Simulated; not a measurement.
The crystal is As (honeycomb bilayer).

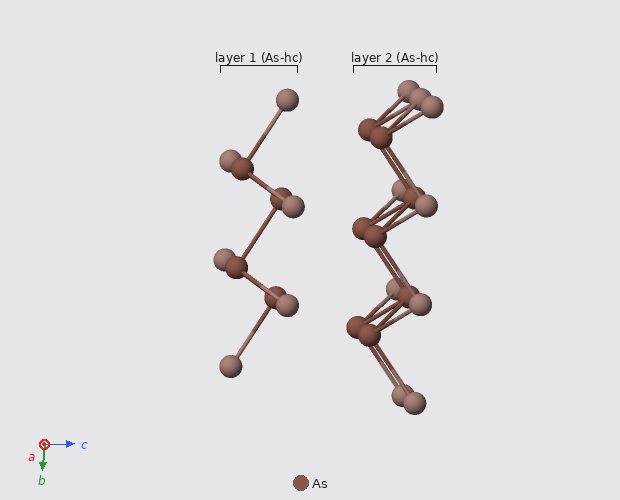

The structure (arsenic brown). 1×2×1 cells are drawn. Some periodic images of atoms are drawn too.

The cell holds 4 atoms: 4 As. Its edges and angles: a = 3.614 Å, b = 3.614 Å, c = 34.100 Å, α = 90.0°, β = 90.0°, γ = 120.0°. Regions: layer 1 (As-hc), 2 atoms (2 As); layer 2 (As-hc), 2 atoms (2 As). Vacuum lies along c.

```xyz
4
Lattice="3.6140 0.0000 0.0000 -1.8070 3.1298 0.0000 0.0000 0.0000 34.1000" Properties=species:S:1:pos:R:3
As    0.0000    2.0866   15.7044
As    1.8070    1.0433   14.3278
As    0.0000    2.0866   19.7722
As    0.0000    0.0000   18.3906
```

The structure was relaxed with PBE-D3(BJ). At the settings of the band run the largest force is still 0.10 eV/Å. The runs that relaxed it are not among those shown.

Gaps computed with an electronic-structure code without a self-energy: PBE 0.39 eV and PBE+SOC 0.37 eV.

Question: What gap should G0W0 on PBE give (6×6×1 mesh, 568 empty bands, screening to 75 eV, PAW set soft_1 files)?

About 1.20 eV: on its mesh the run moves the gap from 0.62 eV by +0.58 eV. Bands and cutoff are finite, so the gap is not at the basis limit. The miss can reach some tenths of an eV and take either sign; the mesh is an error of its own. The mesh in the plane is coarse for a sheet; gap and any exciton binding can still move on denser ones. The many-body steps are scalar-relativistic: spin-orbit coupling is not in them.

Measured cost of the runs behind these results (As, 4 atoms, k-mesh 6×6×1, cutoff 420 eV), all on 4 threads of Arm Neoverse V1, shared host:

| run | level | empty bands | screening cutoff | frequencies | wall time |
| --- | --- | --- | --- | --- | --- |
| SCF and bands | PBE | – | – | – | 7.6 s |
| G0W0 | PBE | 568 | 75 eV | contour deformation | 12 min |
| SCF and bands | PBE, spin-orbit | – | – | – | 31 s |

[Paths, hosts, dates, memory and timing lines, banners, echoed tables and standing remarks are left out of the program output.]

[Logs are printed without paths, hosts, clocks, repeated set-up lines and the standing remarks that a program may print on its own settings, such as how far it seeks lower states.]

[Runs of the session that timed out or met a known fault of the program may be left out.]

[Cells called generated may have been cut or substituted from an entry of the Crystallography Open Database or the Materials Project.]

[Hosts, paths, dates, database ids (printed as entryN), source tags and the programs' standing remarks are cut or masked in the printed files.]
